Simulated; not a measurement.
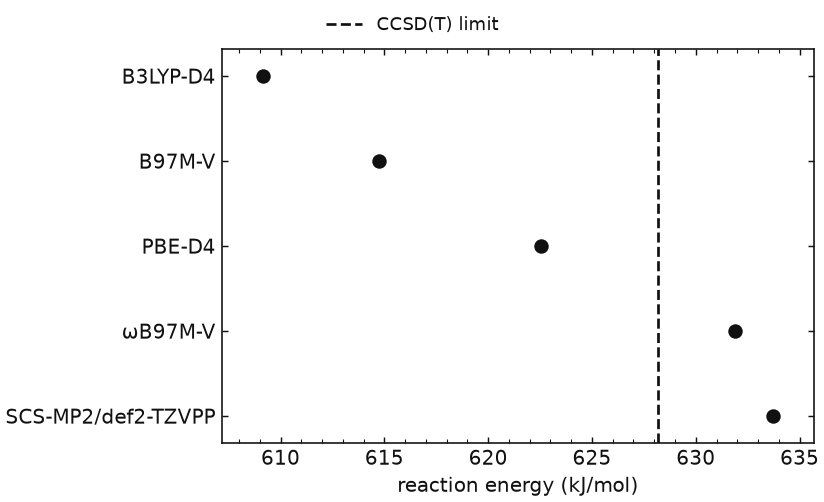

Electronic reaction energy of BH₃SO (OBS) → BH₂S ([BH]S) [doublet] + HO ([OH]) [doublet] (SMILES in brackets) at several levels (functionals in def2-TZVPP unless a basis is named), isolated molecules at PBE0-D4 triple-zeta geometries, minima by their frequencies, no zero-point or thermal terms. The line is frozen-core CCSD(T) at the basis limit (MP2 extrapolated from triple and quadruple zeta, plus CCSD(T) less MP2 in a smaller set). The distance of SCS-MP2/def2-TZVPP to the limit includes basis error. The limit lies 12.9 kJ/mol from CCSD(T)/def2-TZVPP, so the line itself is uncertain by a part of that.

What range do the values span, the line included?

Answer. From 609.1 kJ/mol (B3LYP-D4) to 633.7 kJ/mol (SCS-MP2/def2-TZVPP).

Give the values.

Answer.
| level | kJ/mol | less CCSD(T) limit |
| --- | --- | --- |
| B3LYP-D4 | 609.1 | −19.0 |
| B97M-V | 614.8 | −13.4 |
| PBE-D4 | 622.5 | −5.6 |
| ωB97M-V | 631.9 | 3.7 |
| SCS-MP2/def2-TZVPP | 633.7 | 5.5 |
| CCSD(T) limit | 628.2 | 0.0 |
